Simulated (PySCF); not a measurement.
## Electronic structure of F₄Pb₂ in real space

The calculation's input:

```
mol = gto.M(atom='''
Pb    -0.00000    -0.46586     1.80395
Pb     0.00000    -0.46586    -1.80395
F      1.32823    -0.66883     0.00000
F     -1.32823    -0.66883    -0.00000
F     -0.00000     1.58192     1.71942
F      0.00000     1.58192    -1.71942''',
    basis={'Pb': 'def2-SVP', 'F': 'def2-SVP'},
    ecp={'Pb': 'def2-SVP'},
    charge=0, spin=0)
mf = dft.RKS(mol, xc='R2SCAN')
mf.grids.atom_grid = (75, 302)  # f atoms: at least (60, 302), unpruned
mf = mf.density_fit()  # Pb def2-universal-JKFIT, F def2-universal-JKFIT
mf.conv_tol = 1e-09; mf.max_cycle = 55
mf.kernel(dm0)
```

Launched as:

```sh
OMP_NUM_THREADS=2 python run.py
```

Core potentials replace the inner electrons of Pb.

Theory: RKS r2SCAN, Pb def2-SVP with ECP60, F def2-SVP; non-relativistic Hamiltonian with scalar-relativistic core potentials where named; density fitting in PySCF.

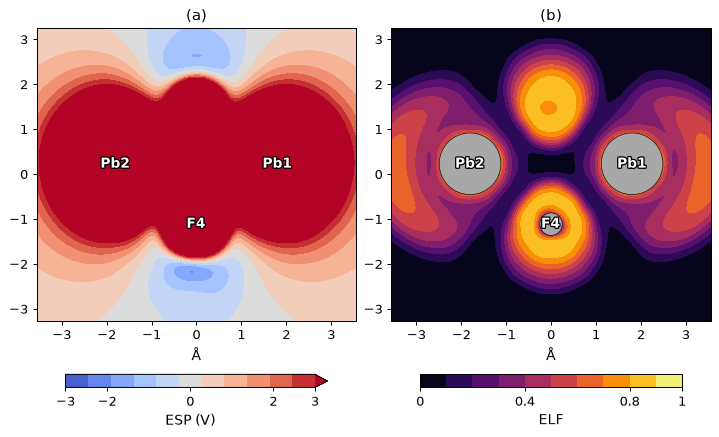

Figure 1. (a) molecular electrostatic potential; (b) ELF on the plane of atoms Pb1, F4 and Pb2. Grey discs cover the atomic cores in the ELF map.

Question: Describe what can be read from this map.

Answer:
- The plane passes through Pb and F nuclei.
- Pb–F (2.25 Å): the ELF is about 0.10 at the midpoint.
- The ELF also peaks beside F4 and F3, away from the bonds: lone-pair regions.
- In this plane, outside the dense part of the molecule, the potential is most negative (−1.9 V) near F4.

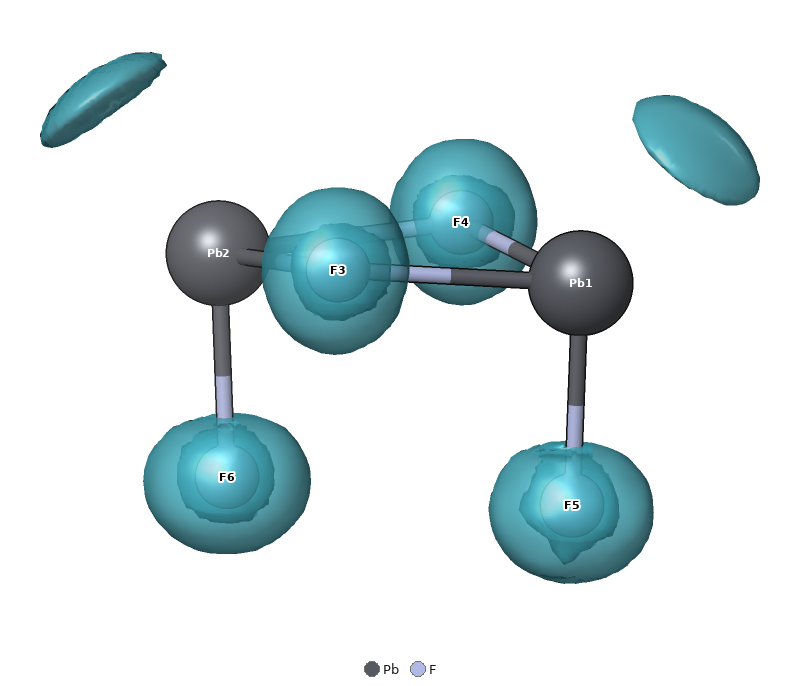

Figure 2. Isosurface of the electron localisation function at 0.8 (cyan), seen at a tilt. Core shells and regions of very low density are left out.

Question: What do the ELF domains correspond to?

Answer: At this value the surface marks out two lobes on Pb, pointing away from the bonds (lone pairs) and four regions wrapped around F (the valence shell of each).


Pb–F (2.05 Å): the ELF is about 0.20 at the midpoint.

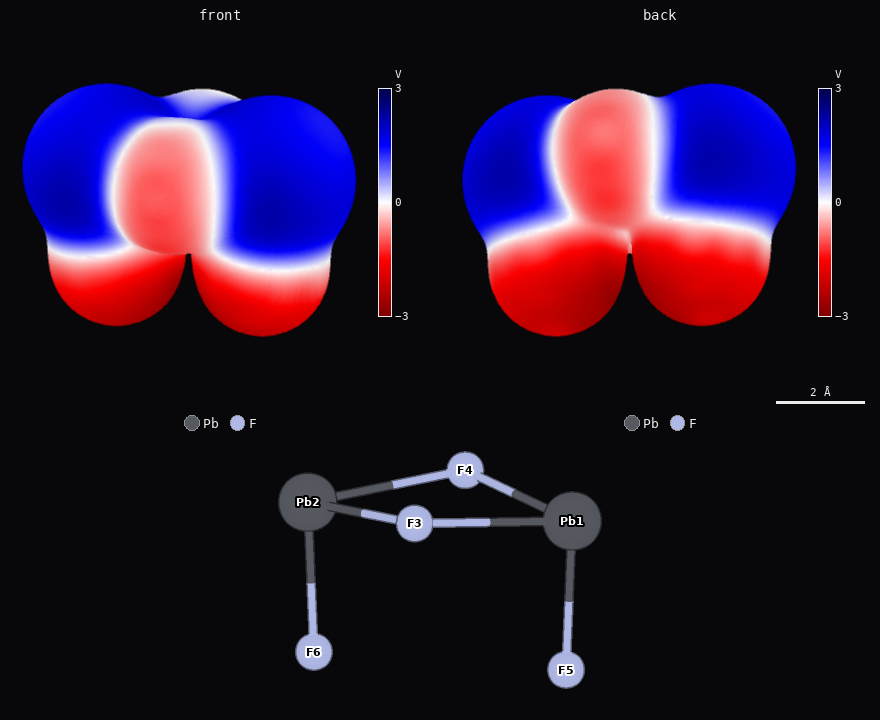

Figure 3. The electrostatic potential painted on the density surface at 0.002 e/bohr³, seen from the front and from behind; the colour scale runs from red (negative) to blue (positive). The bare structure is drawn below in the same view.

Question: Describe the electrostatic potential map.

Answer: The most negative region (about −2.6 V) lies over F5 and F6, the most positive (about +2.2 V) over Pb1 and Pb2.

Question: What dipole moment does the calculation give?

Answer: Its dipole moment is 5.96 D.

Cost: the PySCF run behind this (6 atoms in its input) needed 27 s (wall time) on 2 threads of Arm Neoverse V2. The host was shared with other jobs, which can slow a run.
